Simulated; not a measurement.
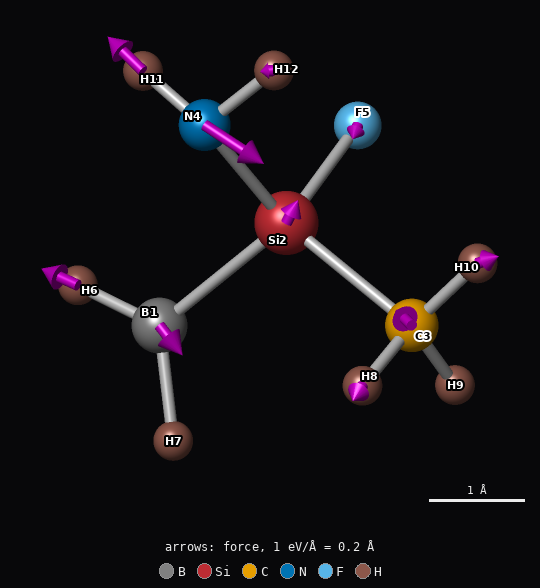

Starting geometry of CH7BFNSi (coarse preliminary run) with the computed forces as purple arrows. The picture is a ball-and-stick view, seen at a tilt.

The start comes from a force field.

Level of theory: RKS PBE-D4/def2-SVP. (force threshold 0.03 eV/Å; at most 200 steps)

Q: Is this structure relaxed? If not, where do the atoms go?

A: It isn't relaxed: the largest force vector, on N4, is 3.84 eV/Å. The final displacements have little in common with the starting forces (cosine between the two patterns 0.20). The atom that moves furthest after the best rigid fit is H12 (0.36 Å). By element the largest moves are H 0.36 Å, F 0.30 Å, N 0.17 Å, C 0.11 Å, Si 0.11 Å, B 0.11 Å. Some distances before and after: B1–H6 1.129 → 1.219 Å, B1–Si2 1.940 → 2.007 Å, N4–H11 0.971 → 1.022 Å, Si2–N4 1.784 → 1.734 Å. Among the angles between lasting bonds that change: Si2–N4–H12 106.1° → 123.0°, Si2–N4–H11 111.1° → 120.9°, B1–Si2–C3 111.5° → 119.2°. Over 9 accepted moves (10 points after the start) the energy falls by 11.7 kcal/mol. The largest force component goes from 3.2 to 0.016 eV/Å. The line search rejected the trial step at point 5 of the run, counted from 0. The run took 17 s on 4 threads of Arm Neoverse V1, with other jobs on the host.
